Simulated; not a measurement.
**Molecular dynamics of CH3AlF2O (part 2 of 2)**

The same run, continued: CH3AlF2O, SMILES O[C](F)(F)[AlH2]; RKS revPBE-d4/def2-SVP. The geometry comes from this level: PBE0-D4/def2-TZVP.

```
Total energy: -15150.15640066 eV, -556.7579785794 hartree
Atom 0 at    -0.367851     1.163803     0.759164 Å, force     1.008740    -0.627484     0.105698 eV/Å
Atom 1 at     0.407975     0.020937     0.457325 Å, force    -0.418605     0.820767     0.938553 eV/Å
Atom 2 at     0.846956    -0.522492     1.644439 Å, force    -0.676822    -0.638215     0.144399 eV/Å
Atom 3 at     1.622332     0.389926    -0.105484 Å, force     0.621368     0.656904    -0.902511 eV/Å
Atom 4 at    -0.601636    -0.675185    -1.115313 Å, force    -0.729984    -0.481027    -0.601280 eV/Å
Atom 5 at     0.168055     1.634154     1.442046 Å, force    -0.215544     0.196931    -0.055464 eV/Å
Atom 6 at    -1.838866     0.273244    -1.546580 Å, force     0.238893    -0.152224     0.039174 eV/Å
Atom 7 at    -0.304382    -1.989291    -2.023944 Å, force     0.171955     0.224348     0.331431 eV/Å
Dipole moment:    -0.029305     0.060438     0.077683 e Å
```

Trajectory as extended XYZ (Å, eV, eV/Å), 12 of the 51 frames kept, from step=0 to step=50:
```
8
Properties=species:S:1:pos:R:3:forces:R:3 step=0 time_fs=0.0 energy=-15150.42182 temperature=700.0
O    -0.2963    1.1975    0.8481   -0.9579   0.2404  -0.3826
C     0.4372    0.1478    0.3901   -0.2094  -0.0944  -0.2109
F     0.7503   -0.6810    1.4435    0.1127  -0.6458   0.6141
F     1.6637    0.6035   -0.0376    0.7516   0.2527  -0.4221
Al   -0.6233   -0.7728   -1.0628    0.0600   0.0647   0.0931
H     0.1954    1.6539    1.5479    0.3878   0.2936   0.4942
H    -0.4323   -0.2698   -2.5472    0.0130   0.0659  -0.2320
H    -1.6026   -1.9361   -0.6377   -0.1578  -0.1770   0.0463
8
Properties=species:S:1:pos:R:3:forces:R:3 step=5 time_fs=5.0 energy=-15150.35106 temperature=611.0
O    -0.2905    1.1596    0.8343   -0.7580   1.9413   0.7851
C     0.4311    0.1352    0.3711    0.6701  -0.6536   1.0810
F     0.7565   -0.6571    1.4983    0.0371  -0.4768  -0.3574
F     1.6621    0.5907   -0.0517    0.6318   0.0846  -0.4846
Al   -0.6311   -0.7510   -1.0698   -0.0034  -0.4970  -0.1896
H     0.2275    1.6573    1.5447   -0.4656  -0.6194  -0.7491
H    -0.5403   -0.1468   -2.5240   -0.0266   0.2071  -0.1974
H    -1.4236   -2.1045   -0.7917   -0.0855   0.0138   0.1120
8
Properties=species:S:1:pos:R:3:forces:R:3 step=9 time_fs=9.0 energy=-15150.30554 temperature=551.1
O    -0.2967    1.1457    0.8266   -1.1867   1.0427  -0.3732
C     0.4344    0.1165    0.3695    0.7338  -0.5343   1.4596
F     0.7619   -0.6424    1.5395    0.0392  -0.3006  -0.8653
F     1.6666    0.5814   -0.0673    0.3058  -0.0876  -0.2899
Al   -0.6372   -0.7365   -1.0765   -0.1507  -0.9702  -0.7778
H     0.2300    1.6148    1.4981    0.1921   0.2623   0.3739
H    -0.6304   -0.0172   -2.5368   -0.0787  -0.0351   0.4178
H    -1.2977   -2.2379   -0.8959    0.1452   0.6228   0.0550
8
Properties=species:S:1:pos:R:3:forces:R:3 step=14 time_fs=14.0 energy=-15150.30956 temperature=558.2
O    -0.3183    1.1420    0.8131    0.5994   0.8344   0.4873
C     0.4501    0.0846    0.3928   -0.0109   0.1432   1.0228
F     0.7692   -0.6274    1.5814    0.1661  -0.1205  -1.0283
F     1.6754    0.5686   -0.0896   -0.0808  -0.2936   0.1425
Al   -0.6457   -0.7256   -1.0908    0.2354  -0.6106  -0.5635
H     0.2573    1.6063    1.4998   -0.7853  -0.2338  -0.5717
H    -0.7591    0.1374   -2.4685   -0.0788  -0.1165   0.4451
H    -1.1164   -2.2815   -1.0132   -0.0451   0.3974   0.0658
8
Properties=species:S:1:pos:R:3:forces:R:3 step=18 time_fs=18.0 energy=-15150.31504 temperature=564.9
O    -0.3338    1.1458    0.8032    0.4949  -0.2841  -0.2389
C     0.4633    0.0602    0.4260   -0.6943   0.6146   0.0086
F     0.7765   -0.6165    1.6057    0.3109  -0.0720  -0.7587
F     1.6819    0.5558   -0.1064   -0.3020  -0.3991   0.4977
Al   -0.6511   -0.7208   -1.1058    0.7528   0.0815   0.2885
H     0.2077    1.6085    1.4770   -0.1470   0.3632   0.2236
H    -0.8766    0.2448   -2.3410   -0.1353   0.1186  -0.0307
H    -0.9767   -2.2505   -1.0967   -0.2800  -0.4227   0.0100
8
Properties=species:S:1:pos:R:3:forces:R:3 step=23 time_fs=23.0 energy=-15150.27306 temperature=513.6
O    -0.3469    1.1464    0.7873    0.9187   0.0029   0.5489
C     0.4673    0.0415    0.4667   -0.9528   1.1544  -0.9413
F     0.7893   -0.6040    1.6280    0.4098  -0.1406  -0.2947
F     1.6866    0.5353   -0.1217   -0.4872  -0.4818   0.7304
Al   -0.6520   -0.7145   -1.1222    0.7733   0.1019   0.7183
H     0.1183    1.6860    1.4971   -0.3903  -0.4572  -0.6055
H    -1.0524    0.3997   -2.1837   -0.0945  -0.0688  -0.0472
H    -0.8563   -2.2870   -1.2023   -0.1770  -0.1107  -0.1089
8
Properties=species:S:1:pos:R:3:forces:R:3 step=27 time_fs=27.0 energy=-15150.22017 temperature=446.5
O    -0.3506    1.1443    0.7763    0.1919  -0.2345   0.0624
C     0.4573    0.0420    0.4868   -0.6230   0.9504  -1.1634
F     0.8031   -0.5950    1.6428    0.2681  -0.0710  -0.2266
F     1.6860    0.5145   -0.1275   -0.5751  -0.4102   0.7253
Al   -0.6478   -0.7088   -1.1309    0.4411  -0.0499   0.5619
H     0.0262    1.7238    1.4797    0.2161  -0.2201  -0.0553
H    -1.2083    0.5127   -2.0657    0.1359  -0.5517   0.1785
H    -0.7926   -2.3403   -1.3029   -0.0550   0.5870  -0.0827
8
Properties=species:S:1:pos:R:3:forces:R:3 step=32 time_fs=32.0 energy=-15150.20424 temperature=429.1
O    -0.3537    1.1374    0.7617   -0.1832   0.6825   0.5872
C     0.4349    0.0578    0.4920    0.2088  -0.1298  -0.7929
F     0.8230   -0.5843    1.6582   -0.1521   0.1880  -0.5475
F     1.6788    0.4841   -0.1267   -0.5371  -0.1409   0.5076
Al   -0.6390   -0.7018   -1.1372    0.2324   0.1333   0.7038
H    -0.0310    1.7522    1.4778    0.2352  -0.5929  -0.3676
H    -1.3748    0.5416   -1.8869    0.1891  -0.4818  -0.0296
H    -0.7249   -2.2935   -1.4460    0.0069   0.3416  -0.0608
8
Properties=species:S:1:pos:R:3:forces:R:3 step=36 time_fs=36.0 energy=-15150.20023 temperature=426.8
O    -0.3593    1.1356    0.7526   -0.2718   0.9266   0.6655
C     0.4188    0.0696    0.4841    0.6642  -1.0606  -0.4104
F     0.8378   -0.5741    1.6658   -0.5132   0.3516  -0.7841
F     1.6681    0.4583   -0.1213   -0.3715   0.1644   0.2339
Al   -0.6303   -0.6954   -1.1377    0.2916   0.2765   1.0012
H    -0.0130    1.7251    1.4704    0.2138  -0.3155  -0.1805
H    -1.4795    0.4847   -1.7466   -0.0959   0.0637  -0.3477
H    -0.6695   -2.1980   -1.5734    0.0828  -0.4066  -0.1780
8
Properties=species:S:1:pos:R:3:forces:R:3 step=41 time_fs=41.0 energy=-15150.20261 temperature=433.7
O    -0.3704    1.1430    0.7474    0.5771   0.6154   0.8972
C     0.4097    0.0658    0.4675    0.4611  -1.0748   0.2273
F     0.8504   -0.5575    1.6664   -0.8202   0.2825  -0.8379
F     1.6507    0.4280   -0.1121   -0.0177   0.4908  -0.1867
Al   -0.6174   -0.6857   -1.1308   -0.1571  -0.2322   0.4120
H     0.0753    1.6646    1.4695   -0.2111  -0.1014  -0.2996
H    -1.6291    0.4220   -1.6396   -0.0352   0.0584  -0.2502
H    -0.5796   -2.1484   -1.7665    0.2030  -0.0387   0.0379
8
Properties=species:S:1:pos:R:3:forces:R:3 step=45 time_fs=45.0 energy=-15150.14959 temperature=370.4
O    -0.3750    1.1535    0.7499    1.2361   0.0124   0.7940
C     0.4092    0.0476    0.4567   -0.0038  -0.2710   0.8026
F     0.8532   -0.5416    1.6594   -0.8821  -0.0322  -0.6025
F     1.6364    0.4079   -0.1063    0.3321   0.6382  -0.5574
Al   -0.6078   -0.6791   -1.1224   -0.7526  -0.5701  -0.4605
H     0.1373    1.6314    1.4633   -0.4799  -0.0056  -0.3890
H    -1.7542    0.3812   -1.5979    0.3669  -0.2964   0.0033
H    -0.4750   -2.1222   -1.9174    0.1834   0.5248   0.4094
8
Properties=species:S:1:pos:R:3:forces:R:3 step=50 time_fs=50.0 energy=-15150.15635 temperature=383.3
O    -0.3679    1.1638    0.7592    1.0087  -0.6275   0.1057
C     0.4080    0.0209    0.4573   -0.4186   0.8208   0.9386
F     0.8470   -0.5225    1.6444   -0.6768  -0.6382   0.1444
F     1.6223    0.3899   -0.1055    0.6214   0.6569  -0.9025
Al   -0.6016   -0.6752   -1.1153   -0.7300  -0.4810  -0.6013
H     0.1681    1.6342    1.4420   -0.2155   0.1969  -0.0555
H    -1.8389    0.2732   -1.5466    0.2389  -0.1522   0.0392
H    -0.3044   -1.9893   -2.0239    0.1720   0.2243   0.3314
```

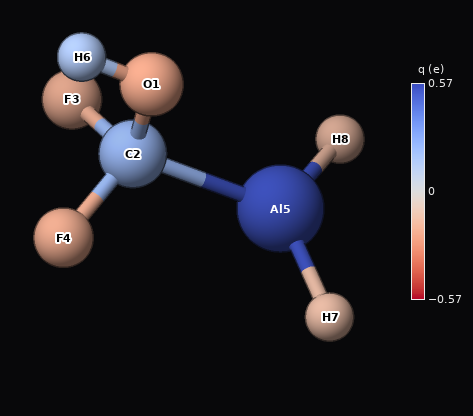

Mulliken charges, as the colour of each atom (ball-and-stick view, seen at a tilt; atoms are numbered from 1 in the order of the input). By element: O −0.22, C +0.22, F −0.21 to −0.19, Al +0.54 and H −0.15 to +0.16 e.

The run was set up as follows.

The input:
```yaml
crystal:
  periodic: [false, false, false]
  atoms:
    - {symbol: O, position_ang: [-0.296307, 1.197512, 0.848137]}
    - {symbol: C, position_ang: [0.437224, 0.147772, 0.390062]}
    - {symbol: F, position_ang: [0.750332, -0.681011, 1.443520]}
    - {symbol: F, position_ang: [1.663715, 0.603458, -0.037644]}
    - {symbol: Al, position_ang: [-0.623252, -0.772807, -1.062785]}
    - {symbol: H, position_ang: [0.195380, 1.653864, 1.547917]}
    - {symbol: H, position_ang: [-0.432295, -0.269785, -2.547225]}
    - {symbol: H, position_ang: [-1.602596, -1.936102, -0.637683]}
basis:
  gaussian: {orbitals: def2-SVP}
hamiltonian: {xc: {name: revPBE}, dispersion: d4}
md: {timestep: 1 fs, n_steps: 50, ensemble: nvt_nose_hoover, temperature: 700, initial_velocities: maxwell_boltzmann, seed: 310}
```

Command:
```bash
dft run in.yaml --threads 2 --pin off --events-out ev --progress --plain --max-ram 4352MiB
```

Key numbers:

| quantity | value |
| --- | --- |
| outcome | finished |
| mean temperature over the second half | 403 K |
| trajectory | 50 steps, 50 fs |
| ensemble | nvt_nose_hoover |
| temperature in the input | 700 K |
| time step | 1 fs |
| potential energy (last step) | −15150.1564 eV |
| mean-field energy (last step) | −15149.7285 eV |
| dispersion energy (last step) | −0.4279 eV |
| SCF solution under orbital rotations (last step) | stable |
| largest force (length of the vector) (last step) | 1.315 eV/Å |
| dipole moment (last step) | 0.49 D |
| hardware | 2 threads of Arm Neoverse V1, 23 GiB of memory available, shared host |
| wall time | 68 s (CPU time 2.2 min) |
| peak memory | 0.39 GiB |

Notes:

So short a trajectory is not equilibrated. The mean temperature stays far from the 700 K of the thermostat over the second half: the run isn't equilibrated.
